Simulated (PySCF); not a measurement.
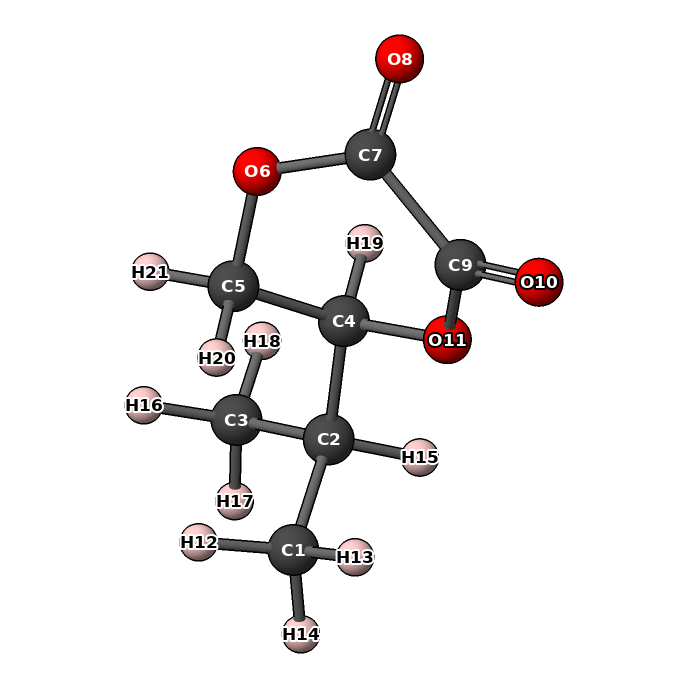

The questions are on isotropic NMR shieldings of the C atoms. The geometry was computed by an optimisation with GFN2-xTB. No frequency run is at hand to confirm it as a minimum. Properties computed with GIAO PBE0/pcSseg-1 NMR shielding, non-relativistic, gas phase (PySCF 2.14.0).

Q: Which C atom is the most shielded (lowest chemical shift)?

A: C1 (169.8 ppm).

Q: Which C atom is the least shielded (highest chemical shift)?

A: C7 (27.7 ppm).

Q: How wide is the range of C shifts?

A: 142.1 ppm.

List the isotropic NMR shieldings of the C atoms.

```json
{"atom": "C1", "σ (ppm)": "169.8"}
{"atom": "C2", "σ (ppm)": "152.7"}
{"atom": "C3", "σ (ppm)": "166.9"}
{"atom": "C4", "σ (ppm)": "103.7"}
{"atom": "C5", "σ (ppm)": "118.6"}
{"atom": "C7", "σ (ppm)": "27.7"}
{"atom": "C9", "σ (ppm)": "28.1"}
```

Timing: the PBE0/pcSseg-1 NMR shielding run behind this (21 atoms in its input) took 57 s (wall time) on one thread of Arm Neoverse V1, with a peak memory of 1.1 GiB. The host was shared, so the time is rough.
